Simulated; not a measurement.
MgCl$_{2}$O$_{8}$: geometry relaxation (part 3 of 3)

MgCl$_{2}$O$_{8}$ (22 atoms in the cell); DFT, PBE, plane-wave PAW, default files, scalar-relativistic, no spin polarisation; cutoff 420 eV, 6×3×4 k-mesh, Fermi–Dirac smearing of 0.02 eV. The structure derives from an entry of the Crystallography Open Database. It belongs to a series of runs on one base structure; here: ions relaxed at fixed cell.

Geometry of the input (Å; fractional positions):
```
4.8571  0.0000  0.0000
0.0000  8.4172  0.0000
-3.7893  0.0000  6.9011
Mg 0.0000  0.0000  0.0000
Mg 0.0000  0.5000  0.5000
Cl 0.3101  0.3330  0.2442
Cl 0.6899  0.8330  0.2558
Cl 0.6899  0.6670  0.7558
Cl 0.3101  0.1670  0.7442
O  0.2717  0.1649  0.2119
O  0.7283  0.6649  0.2881
O  0.7283  0.8351  0.7881
O  0.2717  0.3351  0.7119
O  0.0640  0.3853  0.2817
O  0.9360  0.8853  0.2183
O  0.9360  0.6147  0.7183
O  0.0640  0.1147  0.7817
O  0.6143  0.3493  0.4192
O  0.3857  0.8493  0.0808
O  0.3857  0.6507  0.5808
O  0.6143  0.1507  0.9192
O  0.3005  0.4203  0.0882
O  0.6995  0.9203  0.4118
O  0.6995  0.5797  0.9118
O  0.3005  0.0797  0.5882
```

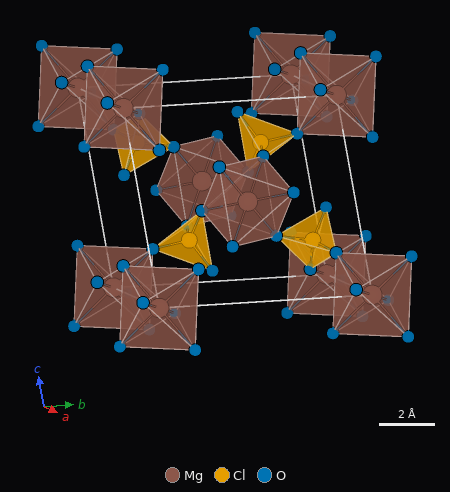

*The geometry at step 4 of the log (polyhedral view of the cell of the calculation, seen slightly off an axis; polyhedra are completed across the faces of the cell).*

### Output, continued
```
  k-point 2: bands = ["-70.8906", "-70.8906", "-37.6575", "-37.6575", "-37.6494", "-37.6494", "-37.6411", "-37.6411", "-23.8095", "-23.8095", "-23.7801", "-23.7801", "-17.7420", "-17.7420", "-17.6986", "-17.6986", "-17.5055", "-17.5055", "-17.4151", "-17.4151", "-17.3484", "-17.3484", "-17.3413", "-17.3413", "-8.2750", "-8.2750", "-7.7088", "-7.7088", "-5.5535", "-5.5535", "-5.2720", "-5.2720", "-5.1869", "-5.1869", "-5.0460", "-5.0460", "-4.5692", "-4.5692", "-4.4251", "-4.4251", "-1.4698", "-1.4698", "-1.1015", "-1.1015", "-1.0220", "-1.0220", "-0.8138", "-0.8138", "-0.5540", "-0.5540", "-0.4912", "-0.4912", "-0.2977", "-0.2977", "-0.1510", "-0.1510", "-0.0963", "-0.0963", "0.1659", "0.1659", "1.4566", "1.4566", "1.6150", "1.6150", "1.6984", "1.6984", "1.7304", "1.7304", "2.0505", "2.0505", "2.1522", "2.1522", "8.4415", "8.4415", "9.2294", "9.2294", "9.4629", "9.4629", "9.6545", "9.6545", "9.8558", "9.8558", "10.0810", "10.0810", "10.4093", "10.4093", "10.5240", "10.5240", "11.7343", "11.7343", "13.0730", "13.0730", "13.7626", "13.7626"]
  k-point 27: bands = ["-70.8906", "-70.8906", "-37.6575", "-37.6575", "-37.6494", "-37.6494", "-37.6411", "-37.6411", "-23.7925", "-23.7925", "-23.7723", "-23.7723", "-17.7345", "-17.7345", "-17.7028", "-17.7028", "-17.5059", "-17.5059", "-17.4585", "-17.4585", "-17.4108", "-17.4108", "-17.3670", "-17.3670", "-7.8272", "-7.8272", "-7.6517", "-7.6517", "-5.7526", "-5.7526", "-5.2855", "-5.2855", "-5.1448", "-5.1448", "-4.9770", "-4.9770", "-4.5349", "-4.5349", "-4.3792", "-4.3792", "-1.3789", "-1.3789", "-1.2327", "-1.2327", "-1.0156", "-1.0156", "-0.8294", "-0.8294", "-0.7650", "-0.7650", "-0.6666", "-0.6666", "-0.5091", "-0.5091", "-0.2896", "-0.2896", "-0.1586", "-0.1586", "0.0556", "0.0556", "1.5365", "1.5365", "1.6949", "1.6949", "1.7557", "1.7557", "1.9257", "1.9257", "1.9789", "1.9789", "2.0795", "2.0795", "9.0041", "9.0041", "9.1348", "9.1348", "9.4366", "9.4366", "9.7387", "9.7387", "9.9065", "9.9065", "10.0393", "10.0393", "10.2089", "10.2089", "10.4653", "10.4653", "12.4851", "12.4851", "13.1424", "13.1424", "13.7022", "13.7022"]
--- Relaxed structure (7 steps of the walk, 7 accepted, 0 SCFs on fresh bases) ---
  F+E_penalty+E_count = -17214.11525103 eV   max|allowed force component| = 4.884e-3 eV/Å
  atoms:
    - { symbol: Mg, position: [-8.752043033468986e-21, -9.367861137725694e-21, 1.999518508624288e-20] }
    - { symbol: Mg, position: [0.0, 0.5, 0.49999999999999994] }
    - { symbol: Cl, position: [0.3088141663884898, 0.3309772116814424, 0.24779803775141138] }
    - { symbol: Cl, position: [0.6911858336115102, 0.8309772116814423, 0.25220196224858854] }
    - { symbol: Cl, position: [0.69118583361151, 0.6690227883185578, 0.7522019622485885] }
    - { symbol: Cl, position: [0.30881416638848985, 0.16902278831855766, 0.7477980377514114] }
    - { symbol: O, position: [0.27929805404527275, 0.15935911705490488, 0.21346532052682474] }
    - { symbol: O, position: [0.7207019459547271, 0.659359117054905, 0.28653467947317524] }
    - { symbol: O, position: [0.7207019459547273, 0.8406408829450951, 0.7865346794731753] }
    - { symbol: O, position: [0.2792980540452726, 0.3406408829450952, 0.7134653205268244] }
    - { symbol: O, position: [0.0542871200288908, 0.38095257709638014, 0.2861570535394202] }
    - { symbol: O, position: [0.9457128799711092, 0.8809525770963803, 0.21384294646057972] }
    - { symbol: O, position: [0.9457128799711092, 0.6190474229036198, 0.7138429464605797] }
    - { symbol: O, position: [0.05428712002889069, 0.11904742290361979, 0.7861570535394201] }
    - { symbol: O, position: [0.6094971548619014, 0.3559476550861998, 0.426698694939706] }
    - { symbol: O, position: [0.39050284513809863, 0.8559476550861997, 0.07330130506029399] }
    - { symbol: O, position: [0.3905028451380985, 0.6440523449138004, 0.5733013050602939] }
    - { symbol: O, position: [0.6094971548619013, 0.1440523449138003, 0.9266986949397059] }
    - { symbol: O, position: [0.2967039044041285, 0.41437865495483983, 0.08697428029363495] }
    - { symbol: O, position: [0.7032960955958716, 0.9143786549548399, 0.41302571970636504] }
    - { symbol: O, position: [0.7032960955958714, 0.5856213450451602, 0.9130257197063648] }
    - { symbol: O, position: [0.2967039044041285, 0.0856213450451602, 0.586974280293635] }
--- Löwdin populations: 22 sites ---
  site symbol       q [e]
     0     Mg      8.3855
     1     Mg      8.3855
     2     Cl      4.3176
     3     Cl      4.3176
     4     Cl      4.3176
     5     Cl      4.3176
     6      O      6.7246
     7      O      6.7246
     8      O      6.7246
     9      O      6.7246
    10      O      6.7282
    11      O      6.7282
    12      O      6.7282
    13      O      6.7282
    14      O      6.7415
    15      O      6.7415
    16      O      6.7415
    17      O      6.7415
    18      O      6.5685
    19      O      6.5685
    20      O      6.5685
    21      O      6.5685
  spilling = 0.020190 (of n_electrons = 144.000000)
```

### File populations.tsv
```
# site	symbol	l	j	q
# orbitals = lowdin
# n_electrons = 144.000000
# spilling = 0.020190
0	Mg	0_2S	-	1.998816
0	Mg	0_3S	-	0.386894
0	Mg	1_2P	-	5.999752
1	Mg	0_2S	-	1.998816
1	Mg	0_3S	-	0.386894
1	Mg	1_2P	-	5.999752
2	Cl	0_3S	-	1.244367
2	Cl	1_3P	-	3.073189
3	Cl	0_3S	-	1.244367
3	Cl	1_3P	-	3.073189
4	Cl	0_3S	-	1.244367
4	Cl	1_3P	-	3.073189
5	Cl	0_3S	-	1.244367
5	Cl	1_3P	-	3.073189
6	O	0_2S	-	1.809460
6	O	1_2P	-	4.915115
7	O	0_2S	-	1.809460
7	O	1_2P	-	4.915115
8	O	0_2S	-	1.809460
8	O	1_2P	-	4.915115
9	O	0_2S	-	1.809460
9	O	1_2P	-	4.915115
10	O	0_2S	-	1.812895
10	O	1_2P	-	4.915350
11	O	0_2S	-	1.812895
11	O	1_2P	-	4.915350
12	O	0_2S	-	1.812895
12	O	1_2P	-	4.915350
13	O	0_2S	-	1.812895
13	O	1_2P	-	4.915350
14	O	0_2S	-	1.816959
14	O	1_2P	-	4.924538
15	O	0_2S	-	1.816959
15	O	1_2P	-	4.924538
16	O	0_2S	-	1.816959
16	O	1_2P	-	4.924538
17	O	0_2S	-	1.816959
17	O	1_2P	-	4.924538
18	O	0_2S	-	1.837691
18	O	1_2P	-	4.730856
19	O	0_2S	-	1.837691
19	O	1_2P	-	4.730856
20	O	0_2S	-	1.837691
20	O	1_2P	-	4.730856
21	O	0_2S	-	1.837691
21	O	1_2P	-	4.730856
```

### Trajectory as extended XYZ (Å, eV, eV/Å), 5 of the 7 frames kept, from step=1 to step=7
```
22
Lattice="4.8571 0.0000 0.0000 0.0000 8.4172 0.0000 -3.7893 0.0000 6.9011" Properties=species:S:1:pos:R:3:forces:R:3 step=1 energy=-17213.71707
Mg    0.0000    0.0000    0.0000    0.0000   0.0000   0.0000
Mg   -1.8946    4.2086    3.4506    0.0000   0.0000   0.0000
Cl    0.5808    2.8029    1.6853    0.8005   0.4358   0.0365
Cl    2.3816    7.0115    1.7653   -0.8005   0.4358  -0.0365
Cl    0.4869    5.6143    5.2159   -0.8005  -0.4358  -0.0365
Cl   -1.3138    1.4057    5.1358    0.8005  -0.4358   0.0365
O     0.5167    1.3880    1.4623    0.0723  -1.6229  -0.8381
O     2.4457    5.5966    1.9882   -0.0723  -1.6229   0.8381
O     0.5511    7.0292    5.4388   -0.0723   1.6229   0.8381
O    -1.3779    2.8206    4.9129    0.0723   1.6229  -0.8381
O    -0.7566    3.2431    1.9440   -1.7435   0.7506   0.7808
O     3.7190    7.4517    1.5065    1.7435   0.7506  -0.7808
O     1.8244    5.1740    4.9571    1.7435  -0.7506  -0.7808
O    -2.6512    0.9655    5.3946   -1.7435  -0.7506   0.7808
O     1.3952    2.9401    2.8930    0.3877   0.4957   0.7950
O     1.5672    7.1487    0.5576   -0.3877   0.4957  -0.7950
O    -0.3275    5.4771    4.0082   -0.3877  -0.4957  -0.7950
O    -0.4994    1.2685    6.3435    0.3877  -0.4957   0.7950
O     1.1253    3.5377    0.6087    0.4687   0.0172  -0.6789
O     1.8371    7.7463    2.8419   -0.4687   0.0172   0.6789
O    -0.0576    4.8794    6.2924   -0.4687  -0.0172   0.6789
O    -0.7693    0.6708    4.0592    0.4687  -0.0172  -0.6789
22
Lattice="4.8571 0.0000 0.0000 0.0000 8.4172 0.0000 -3.7893 0.0000 6.9011" Properties=species:S:1:pos:R:3:forces:R:3 step=3 energy=-17214.09378
Mg    0.0000    0.0000    0.0000    0.0000   0.0000   0.0000
Mg   -1.8946    4.2086    3.4506    0.0000   0.0000   0.0000
Cl    0.5800    2.7936    1.6987    0.0797   0.1328   0.0539
Cl    2.3825    7.0021    1.7518   -0.0797   0.1328  -0.0539
Cl    0.4878    5.6236    5.2024   -0.0797  -0.1328  -0.0539
Cl   -1.3147    1.4150    5.1493    0.0797  -0.1328   0.0539
O     0.5250    1.3515    1.4629    0.0561   0.0096  -0.0954
O     2.4375    5.5601    1.9876   -0.0561   0.0096   0.0954
O     0.5428    7.0657    5.4382   -0.0561  -0.0096   0.0954
O    -1.3697    2.8571    4.9135    0.0561  -0.0096  -0.0954
O    -0.7859    3.2514    1.9719   -0.0066  -0.0325   0.0787
O     3.7483    7.4600    1.4786    0.0066  -0.0325  -0.0787
O     1.8536    5.1658    4.9292    0.0066   0.0325  -0.0787
O    -2.6805    0.9572    5.4225   -0.0066   0.0325   0.0787
O     1.3904    2.9679    2.9231   -0.1627   0.0247   0.0137
O     1.5720    7.1765    0.5274    0.1627   0.0247  -0.0137
O    -0.3227    5.4493    3.9780    0.1627  -0.0247  -0.0137
O    -0.5042    1.2407    6.3737   -0.1627  -0.0247   0.0137
O     1.1376    3.5024    0.5961    0.0045  -0.1456  -0.0527
O     1.8248    7.7110    2.8544   -0.0045  -0.1456   0.0527
O    -0.0698    4.9148    6.3050   -0.0045   0.1456   0.0527
O    -0.7571    0.7062    4.0467    0.0045   0.1456  -0.0527
22
Lattice="4.8571 0.0000 0.0000 0.0000 8.4172 0.0000 -3.7893 0.0000 6.9011" Properties=species:S:1:pos:R:3:forces:R:3 step=4 energy=-17214.10535
Mg    0.0000    0.0000    0.0000    0.0000   0.0000   0.0000
Mg   -1.8946    4.2086    3.4506    0.0000   0.0000   0.0000
Cl    0.5789    2.7831    1.7052    0.1023   0.0638   0.0118
Cl    2.3835    6.9917    1.7454   -0.1023   0.0638  -0.0118
Cl    0.4889    5.6341    5.1959   -0.1023  -0.0638  -0.0118
Cl   -1.3157    1.4255    5.1558    0.1023  -0.0638   0.0118
O     0.5765    1.3410    1.4624   -0.0578  -0.0512  -0.0555
O     2.3859    5.5496    1.9882    0.0578  -0.0512   0.0555
O     0.4913    7.0762    5.4388    0.0578   0.0512   0.0555
O    -1.3182    2.8676    4.9129   -0.0578   0.0512  -0.0555
O    -0.7994    3.1953    1.9860   -0.0632   0.0200   0.0229
O     3.7618    7.4039    1.4646    0.0632   0.0200  -0.0229
O     1.8672    5.2219    4.9151    0.0632  -0.0200  -0.0229
O    -2.6940    1.0133    5.4366   -0.0632  -0.0200   0.0229
O     1.3780    2.9823    2.9316   -0.0744   0.0294   0.0433
O     1.5844    7.1909    0.5189    0.0744   0.0294  -0.0433
O    -0.3102    5.4349    3.9695    0.0744  -0.0294  -0.0433
O    -0.5167    1.2263    6.3822   -0.0744  -0.0294   0.0433
O     1.1154    3.5010    0.5985    0.0033  -0.0542  -0.0230
O     1.8470    7.7096    2.8521   -0.0033  -0.0542   0.0230
O    -0.0476    4.9162    6.3026   -0.0033   0.0542   0.0230
O    -0.7792    0.7076    4.0491    0.0033   0.0542  -0.0230
22
Lattice="4.8571 0.0000 0.0000 0.0000 8.4172 0.0000 -3.7893 0.0000 6.9011" Properties=species:S:1:pos:R:3:forces:R:3 step=5 energy=-17214.11291
Mg    0.0000    0.0000    0.0000    0.0000   0.0000   0.0000
Mg   -1.8946    4.2086    3.4506    0.0000   0.0000   0.0000
Cl    0.5593    2.7849    1.7023   -0.0284  -0.0564   0.0248
Cl    2.4031    6.9935    1.7482    0.0284  -0.0564  -0.0248
Cl    0.5084    5.6323    5.1988    0.0284   0.0564  -0.0248
Cl   -1.3353    1.4237    5.1529   -0.0284   0.0564   0.0248
O     0.5436    1.3386    1.4742    0.0211  -0.0094   0.0013
O     2.4188    5.5472    1.9763   -0.0211  -0.0094  -0.0013
O     0.5242    7.0786    5.4269   -0.0211   0.0094  -0.0013
O    -1.3510    2.8700    4.9248    0.0211   0.0094   0.0013
O    -0.8212    3.2049    1.9726    0.0187   0.0270   0.0222
O     3.7836    7.4135    1.4780   -0.0187   0.0270  -0.0222
O     1.8890    5.2122    4.9286   -0.0187  -0.0270  -0.0222
O    -2.7159    1.0037    5.4231    0.0187  -0.0270   0.0222
O     1.3510    2.9997    2.9304   -0.0435   0.0017  -0.0065
O     1.6114    7.2083    0.5202    0.0435   0.0017   0.0065
O    -0.2833    5.4174    3.9707    0.0435  -0.0017   0.0065
O    -0.5436    1.2089    6.3810   -0.0435  -0.0017  -0.0065
O     1.1009    3.4782    0.5838    0.0398   0.0416  -0.0076
O     1.8615    7.6868    2.8668   -0.0398   0.0416   0.0076
O    -0.0331    4.9390    6.3173   -0.0398  -0.0416   0.0076
O    -0.7938    0.7304    4.0343    0.0398  -0.0416  -0.0076
22
Lattice="4.8571 0.0000 0.0000 0.0000 8.4172 0.0000 -3.7893 0.0000 6.9011" Properties=species:S:1:pos:R:3:forces:R:3 step=7 energy=-17214.11525
Mg    0.0000    0.0000    0.0000    0.0000   0.0000   0.0000
Mg   -1.8946    4.2086    3.4506    0.0000   0.0000   0.0000
Cl    0.5609    2.7859    1.7101   -0.0046  -0.0012  -0.0049
Cl    2.4015    6.9945    1.7405    0.0046  -0.0012   0.0049
Cl    0.5068    5.6313    5.1910    0.0046   0.0012   0.0049
Cl   -1.3337    1.4227    5.1607   -0.0046   0.0012  -0.0049
O     0.5477    1.3414    1.4732    0.0020   0.0013   0.0006
O     2.4147    5.5500    1.9774   -0.0020   0.0013  -0.0006
O     0.5201    7.0758    5.4280   -0.0020  -0.0013  -0.0006
O    -1.3470    2.8672    4.9237    0.0020  -0.0013   0.0006
O    -0.8207    3.2066    1.9748    0.0019   0.0017   0.0006
O     3.7831    7.4151    1.4758   -0.0019   0.0017  -0.0006
O     1.8884    5.2106    4.9263   -0.0019  -0.0017  -0.0006
O    -2.7153    1.0020    5.4254    0.0019  -0.0017   0.0006
O     1.3435    2.9961    2.9447    0.0016   0.0017   0.0007
O     1.6189    7.2047    0.5059   -0.0016   0.0017  -0.0007
O    -0.2757    5.4211    3.9564   -0.0016  -0.0017  -0.0007
O    -0.5512    1.2125    6.3953    0.0016  -0.0017   0.0007
O     1.1115    3.4879    0.6002    0.0003  -0.0003   0.0014
O     1.8509    7.6965    2.8503   -0.0003  -0.0003  -0.0014
O    -0.0438    4.9293    6.3009   -0.0003   0.0003  -0.0014
O    -0.7831    0.7207    4.0508    0.0003   0.0003   0.0014
```

The run behind this (22 atoms in its input) needed 3.8 min of wall time on 2 threads of Intel Xeon at 2.5 GHz (Skylake/Cascade Lake), with a peak memory of 1 GiB. Launch command: `dft run input.yaml --threads 2 --pin off --max-ram 5120MiB --backend cpu --events-out ev --progress --plain --runs-dir out`. The host was shared, so the time is rough. The program was a development build.
